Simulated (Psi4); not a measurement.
**TiHCl3O (SMILES Cl[Ti](Cl)(Cl)O) at HSE06/def2-SVP**

What is the energy change on altering one bond length of TiHCl3O at HSE06/def2-SVP? The job is set up through a Python script.

The calculation is run with Psi4 1.11.

## (1) The structure to begin with

TiHCl3O has 6 atoms, charge 0, and is taken as a singlet. As SMILES, `Cl[Ti](Cl)(Cl)O`. The shape is that of a PBE0-D4/def2-TZVP optimisation.

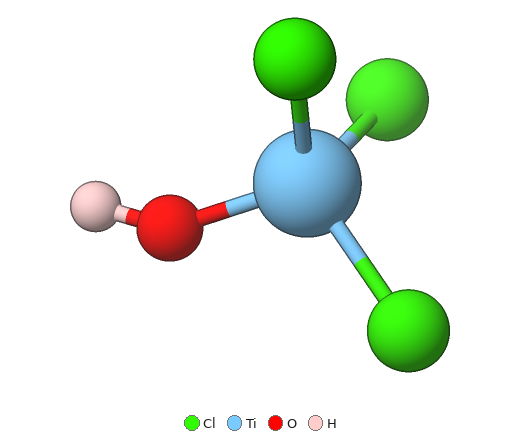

The structure, seen from a chosen angle (chlorine green, titanium blue, oxygen red, hydrogen pink).

## (2) Energy and gradient at HSE06/def2-SVP

calc.py reads:

```python
import psi4

psi4.set_memory('2200 MB')
psi4.set_num_threads(1)
psi4.set_output_file('psi4.out', False)

m = psi4.geometry("""
0 1
Cl    -3.07883629    -1.57098602     2.57153931
Ti    -0.15227413    -0.65662314    -0.17702954
Cl     3.32085351    -2.57562112     0.92231863
Cl    -1.31033609    -1.84951275    -3.94565366
O      0.36261955     2.59996079    -0.16523765
H      0.85801125     4.05276334     0.79404402
units au
symmetry c1
""")

psi4.set_options({
    'basis': 'def2-SVP',
    'reference': 'rks',
    'puream': True,
    'e_convergence': 1e-09,
    'd_convergence': 1e-08,
    'scf_type': 'pk',
    'dft_radial_points': 99,
    'dft_spherical_points': 590,
})

result, w = psi4.gradient('hse06', molecule=m, return_wfn=True)
psi4.oeprop(w, 'DIPOLE', 'WIBERG_LOWDIN_INDICES', 'LOWDIN_CHARGES')
print('gradient / Eh bohr^-1')
print(result.np.round(6))
print(f'energy = {w.energy():.10f} Eh')
```

Started as:

```
$ python calc.py
```

psi4.out:

```text
Psi4 1.11 release

gradient() will perform analytic gradient computation.

   => Loading Basis Set <=

    Name: DEF2-SVP
    Role: ORBITAL
    Keyword: BASIS

         ---------------------------------------------------------
                                   SCF
                              RKS Reference
                        1 Threads,   2098 MiB Core
         ---------------------------------------------------------

  ==> Geometry <==

    Molecular point group: c1
    Full point group: C1

    Geometry (in Bohr), charge = 0, multiplicity = 1:

       Center              X                  Y                   Z               Mass
    ------------   -----------------  -----------------  -----------------  -----------------
         CL          -2.855152433795    -0.420075205170     2.725372521943    34.968852682000
         TI           0.071409726205     0.494287674830    -0.023196328057    47.947941980000
         CL           3.544537366205    -1.424710305170     1.076151841943    34.968852682000
         CL          -1.086652233795    -0.698601935170    -3.791820448057    34.968852682000
         O            0.586303406205     3.750871604830    -0.011404438057    15.994914619570
         H            1.081695106205     5.203674154830     0.947877231943     1.007825032230

  Running in c1 symmetry.

  Rotational constants: A =      0.05330  B =      0.05219  C =      0.03794 [cm^-1]
  Rotational constants: A =   1597.97081  B =   1564.55068  C =   1137.40551 [MHz]
  Nuclear repulsion =  537.727169688534332

  Charge       = 0
  Multiplicity = 1
  Electrons    = 82
  Nalpha       = 41
  Nbeta        = 41

  ==> Algorithm <==

  SCF Algorithm Type is PK.
  DIIS enabled.
  MOM disabled.
  Fractional occupation disabled.
  Guess Type is SAD.
  Energy threshold   = 1.00e-09
  Density threshold  = 1.00e-08
  Integral threshold = 1.00e-12

  ==> Primary Basis <==

  Basis Set: DEF2-SVP
    Blend: DEF2-SVP
    Number of shells: 44
    Number of basis functions: 104
    Number of Cartesian functions: 113
    Spherical Harmonics?: true
    Max angular momentum: 3

  ==> DFT Potential <==

   => LibXC <=

    Version 7.1.2

   => Composite Functional: HSE06 <=

    HSE06 Hyb-GGA Exchange-Correlation Functional

    Deriv               =              1
    GGA                 =           TRUE
    Meta                =          FALSE

    Exchange Hybrid     =           TRUE
    MP2 Hybrid          =          FALSE

   => Exchange Functionals <=

    1.0000   short-range part of the PBE (default w=0 gives PBEh) [omega = 0.1100]
    -0.2500   short-range part of the PBE (default w=0 gives PBEh) [omega = 0.1100]

   => Exact (HF) Exchange <=

    -0.2500            HF,LR [omega = 0.1100]
    0.2500               HF

   => Correlation Functionals <=

    1.0000   Perdew, Burke & Ernzerhof

   => LibXC Density Thresholds  <==

    XC_HYB_GGA_XC_HSE06:  1.00E-15

   => Molecular Quadrature <=

    Radial Scheme          =       TREUTLER
    Pruning Scheme         =           NONE
    Nuclear Scheme         =       TREUTLER

    Blocking Scheme        =         OCTREE
    BS radius alpha        =              1
    Pruning alpha          =              1
    Radial Points          =             99
    Spherical Points       =            590
    Total Points           =         336186
    Total Blocks           =           2529
    Max Points             =            256
    Max Functions          =             96
    Weights Tolerance      =       1.00E-15

  ==> Integral Setup <==

  Using in-core PK algorithm.
   Calculation information:
      Number of atoms:                   6
      Number of AO shells:              44
      Number of primitives:            100
      Number of atomic orbitals:       113
      Number of basis functions:       104

      Integral cutoff                 1.00e-12
      Number of threads:                 1

  Performing in-core PK
  Using 44725590 doubles for integral storage.
  We computed 361101 shell quartets total.
  Whereas there are 490545 unique shell quartets.

  Computing range-separated integrals for PK
  We computed 361101 wK shell quartets total.
  Whereas there are 490545 wK unique shell quartets.

  ==> DiskJK: Disk-Based J/K Matrices <==

    J tasked:                  Yes
    K tasked:                  Yes
    wK tasked:                 Yes
    Omega:               1.100E-01
    Memory [MiB]:              916
    Schwarz Cutoff:          1E-12

  Cached 100.0% of DFT collocation blocks in 0.642 [GiB].

  Minimum eigenvalue in the overlap matrix is 1.6519716947E-02.
  Reciprocal condition number of the overlap matrix is 4.3226619877E-03.
    Using symmetric orthogonalization.

  ==> Pre-Iterations <==

  SCF Guess: Superposition of Atomic Densities via on-the-fly atomic UHF (no occupation information).

   -------------------------
    Irrep   Nso     Nmo
   -------------------------
     A        104     104
   -------------------------
    Total     104     104
   -------------------------

  ==> Iterations <==

                        Total Energy        Delta E     RMS |[F,P]|

   @RKS iter SAD: -2304.16700895096164   -2.30417e+03   0.00000e+00
   @RKS iter   1: -2304.55936660111820   -3.92358e-01   8.37112e-03 ADIIS/DIIS
   @RKS iter   2: -2292.95519437624580    1.16042e+01   4.96952e-02 ADIIS/DIIS
   @RKS iter   3: -2304.49500602689477   -1.15398e+01   9.91398e-03 ADIIS/DIIS
   @RKS iter   4: -2304.87808284588027   -3.83077e-01   2.09024e-03 ADIIS/DIIS
   @RKS iter   5: -2304.89135394826917   -1.32711e-02   1.47296e-03 ADIIS/DIIS
   @RKS iter   6: -2304.90252232166631   -1.11684e-02   1.21680e-04 ADIIS/DIIS
   @RKS iter   7: -2304.90259931290848   -7.69912e-05   3.12480e-05 DIIS
   @RKS iter   8: -2304.90260416943147   -4.85652e-06   1.55821e-05 DIIS
   @RKS iter   9: -2304.90260585924489   -1.68981e-06   2.25025e-06 DIIS
   @RKS iter  10: -2304.90260588869933   -2.94544e-08   9.43771e-07 DIIS
   @RKS iter  11: -2304.90260589375112   -5.05179e-09   1.26068e-07 DIIS
   @RKS iter  12: -2304.90260589384570   -9.45874e-11   5.52789e-08 DIIS
   @RKS iter  13: -2304.90260589386799   -2.22826e-11   7.10908e-09 DIIS
  Energy and wave function converged.

  ==> Post-Iterations <==

   Electrons on quadrature grid:
      Ntotal   =   82.0000035313 ; deviation = 3.531e-06

    Orbital Energies [Eh]
    ---------------------

    Doubly Occupied:

       1A   -179.231226     2A   -101.675830     3A   -101.675651
       4A   -101.672940     5A    -20.114831     6A    -19.249294
       7A    -16.797355     8A    -16.796858     9A    -16.796769
      10A     -9.521586    11A     -9.521414    12A     -9.518740
      13A     -7.256356    14A     -7.256189    15A     -7.253587
      16A     -7.253576    17A     -7.253412    18A     -7.253284
      19A     -7.253107    20A     -7.250797    21A     -7.250292
      22A     -2.502264    23A     -1.605093    24A     -1.597543
      25A     -1.597040    26A     -1.010377    27A     -0.823528
      28A     -0.815661    29A     -0.813730    30A     -0.548569
      31A     -0.401218    32A     -0.398926    33A     -0.390716
      34A     -0.380482    35A     -0.378744    36A     -0.360222
      37A     -0.356544    38A     -0.352261    39A     -0.326904
      40A     -0.326198    41A     -0.319540

    Virtual:

      42A     -0.133171    43A     -0.129176    44A     -0.105726
      45A     -0.099073    46A     -0.087287    47A     -0.010872
      48A      0.067461    49A      0.160381    50A      0.176973
      51A      0.177468    52A      0.196441    53A      0.461962
      54A      0.474685    55A      0.514099    56A      0.534261
      57A      0.535019    58A      0.596621    59A      0.597690
      60A      0.608482    61A      0.666958    62A      0.684166
      63A      0.713795    64A      0.732672    65A      0.736594
      66A      0.745342    67A      0.747988    68A      0.756665
      69A      0.758268    70A      0.758997    71A      0.760130
      72A      0.817147    73A      0.817704    74A      0.865557
      75A      0.916054    76A      0.922549    77A      0.923755
      78A      0.934499    79A      0.947102    80A      0.971497
      81A      0.981686    82A      0.991136    83A      1.040282
      84A      1.083399    85A      1.199981    86A      1.253427
      87A      1.276109    88A      1.309795    89A      1.342809
      90A      1.415985    91A      1.434071    92A      1.581381
      93A      1.628071    94A      1.642251    95A      1.704211
      96A      1.716239    97A      1.732010    98A      1.849657
      99A      2.231647   100A      2.668565   101A      2.675059
     102A      2.973848   103A      3.011222   104A      3.727961

    Final Occupation by Irrep:
              A
    DOCC [    41 ]
    NA   [    41 ]
    NB   [    41 ]

  @RKS Final Energy: -2304.90260589386799

   => Energetics <=

    Nuclear Repulsion Energy =            537.7271696885343317
    One-Electron Energy =               -4245.3850314031824382
    Two-Electron Energy =                1506.1076269231982678
    DFT Exchange-Correlation Energy =    -103.3523711024183740
    Empirical Dispersion Energy =           0.0000000000000000
    VV10 Nonlocal Energy =                  0.0000000000000000
    Total Energy =                      -2304.9026058938679853

Computation Completed

Properties will be evaluated at   0.000000,   0.000000,   0.000000 [a0]

Properties computed using the SCF density matrix

 Multipole Moments:

 ------------------------------------------------------------------------------------
     Multipole            Electronic (a.u.)      Nuclear  (a.u.)        Total (a.u.)
 ------------------------------------------------------------------------------------

 L = 1.  Multiply by 2.5417464519 to convert [e a0] to [Debye]
 Dipole X            :         -0.3349081            0.5895922            0.2546841
 Dipole Y            :         -1.8635492            2.8473893            0.9838401
 Dipole Z            :         -0.1551629            0.5112891            0.3561262
 Magnitude           :                                                    1.0768617

 ------------------------------------------------------------------------------------

	total time  =         25 seconds =       0.42 minutes

         ------------------------------------------------------------
                                   SCF GRAD
         ------------------------------------------------------------

  ==> Geometry <==

    Molecular point group: c1
    Full point group: C1

    Geometry (in Bohr), charge = 0, multiplicity = 1:

       Center              X                  Y                   Z               Mass
    ------------   -----------------  -----------------  -----------------  -----------------
         CL          -2.855152433795    -0.420075205170     2.725372521943    34.968852682000
         TI           0.071409726205     0.494287674830    -0.023196328057    47.947941980000
         CL           3.544537366205    -1.424710305170     1.076151841943    34.968852682000
         CL          -1.086652233795    -0.698601935170    -3.791820448057    34.968852682000
         O            0.586303406205     3.750871604830    -0.011404438057    15.994914619570
         H            1.081695106205     5.203674154830     0.947877231943     1.007825032230

  Nuclear repulsion =  537.727169688534332

  ==> Basis Set <==

  Basis Set: DEF2-SVP
    Blend: DEF2-SVP
    Number of shells: 44
    Number of basis functions: 104
    Number of Cartesian functions: 113
    Spherical Harmonics?: true
    Max angular momentum: 3

  ==> DirectJKGrad: Integral-Direct SCF Gradients <==

    Gradient:                    1
    J tasked:                  Yes
    K tasked:                  Yes
    wK tasked:                 Yes
    Omega:               1.100E-01
    Integrals threads:           1
    Schwarz Cutoff:          1E-12

  ==> DFT Potential <==

   => LibXC <=

    Version 7.1.2

   => Composite Functional: HSE06 <=

    HSE06 Hyb-GGA Exchange-Correlation Functional

    Deriv               =              1
    GGA                 =           TRUE
    Meta                =          FALSE

    Exchange Hybrid     =           TRUE
    MP2 Hybrid          =          FALSE

   => Exchange Functionals <=

    1.0000   short-range part of the PBE (default w=0 gives PBEh) [omega = 0.1100]
    -0.2500   short-range part of the PBE (default w=0 gives PBEh) [omega = 0.1100]

   => Exact (HF) Exchange <=

    -0.2500            HF,LR [omega = 0.1100]
    0.2500               HF

   => Correlation Functionals <=

    1.0000   Perdew, Burke & Ernzerhof

   => LibXC Density Thresholds  <==

    XC_HYB_GGA_XC_HSE06:  1.00E-15

   => Molecular Quadrature <=

    Radial Scheme          =       TREUTLER
    Pruning Scheme         =           NONE
    Nuclear Scheme         =       TREUTLER

    Blocking Scheme        =         OCTREE
    BS radius alpha        =              1
    Pruning alpha          =              1
    Radial Points          =             99
    Spherical Points       =            590
    Total Points           =         336186
    Total Blocks           =           2529
    Max Points             =            256
    Max Functions          =             96
    Weights Tolerance      =       1.00E-15

  -Total Gradient:
     Atom            X                  Y                   Z
    ------   -----------------  -----------------  -----------------
       1       -0.001112689071    -0.000566724519     0.000939487055
       2       -0.001079845594    -0.006929237190     0.000032130391
       3        0.001211331431    -0.000941862096     0.000342767377
       4       -0.000411705944    -0.000536153951    -0.001280135284
       5        0.002904864260     0.013313947992     0.002974021119
       6       -0.001512541680    -0.004317626500    -0.003020934619

	total time  =         13 seconds =       0.22 minutes

Properties will be evaluated at   0.000000,   0.000000,   0.000000 [a0]
OEProp: No title given, name of density matrix used for the following properties is 'SCF density'

 Multipole Moments:

 ------------------------------------------------------------------------------------
     Multipole            Electronic (a.u.)      Nuclear  (a.u.)        Total (a.u.)
 ------------------------------------------------------------------------------------

 L = 1.  Multiply by 2.5417464519 to convert [e a0] to [Debye]
 Dipole X            :         -0.3349081            0.5895922            0.2546841
 Dipole Y            :         -1.8635492            2.8473893            0.9838401
 Dipole Z            :         -0.1551629            0.5112891            0.3561262
 Magnitude           :                                                    1.0768617

 ------------------------------------------------------------------------------------
  Lowdin Charges: (a.u.)
   Center  Symbol    Alpha    Beta     Spin     Total
       1    CL     8.47097  8.47097  0.00000  0.05806
       2    TI    11.10613 11.10613  0.00000 -0.21226
       3    CL     8.47088  8.47088  0.00000  0.05824
       4    CL     8.47034  8.47034  0.00000  0.05932
       5     O     4.03680  4.03680  0.00000 -0.07359
       6     H     0.44488  0.44488  0.00000  0.11024

  Total alpha = 41.00000, Total beta = 41.00000, Total charge = -0.00000

  Wiberg Bond Indices using Orthogonal Lowdin Orbitals:

  Irrep: 1 Size: 6 x 6

                 1                   2                   3                   4                   5

    1     0.00000000000000     1.63168905344835     0.04211439820893     0.04015633762380     0.03978194455171
    2     1.63168905344835     0.00000000000000     1.63226669404352     1.62985791026313     1.70967201058247
    3     0.04211439820893     1.63226669404352     0.00000000000000     0.04017911285304     0.03947317105147
    4     0.04015633762380     1.62985791026313     0.04017911285304     0.00000000000000     0.04328097842423
    5     0.03978194455171     1.70967201058247     0.03947317105147     0.04328097842423     0.00000000000000
    6     0.00374114981535     0.07923239089047     0.00382494849865     0.00209595470670     1.09761768993132

                 6

    1     0.00374114981535
    2     0.07923239089047
    3     0.00382494849865
    4     0.00209595470670
    5     1.09761768993132
    6     0.00000000000000

  Atomic Valences:

 #  #
 Irrep: 1
      1:    1.757482883648140
      2:    6.682718059227938
      3:    1.757858324655613
      4:    1.755570293870903
      5:    2.929825794541201
      6:    1.186512133842498
```

The script printed:

```text
gradient / Eh bohr^-1
[[-1.1130e-03 -5.6700e-04  9.3900e-04]
 [-1.0800e-03 -6.9290e-03  3.2000e-05]
 [ 1.2110e-03 -9.4200e-04  3.4300e-04]
 [-4.1200e-04 -5.3600e-04 -1.2800e-03]
 [ 2.9050e-03  1.3314e-02  2.9740e-03]
 [-1.5130e-03 -4.3180e-03 -3.0210e-03]]
energy = -2304.9026058939 Eh
```

Run time: 40 s. Hardware: 1 thread of Intel Xeon 6975P-C (Granite Rapids), shared host; peak memory 1.2 GiB.

(Part 1 of 2 ends here.)
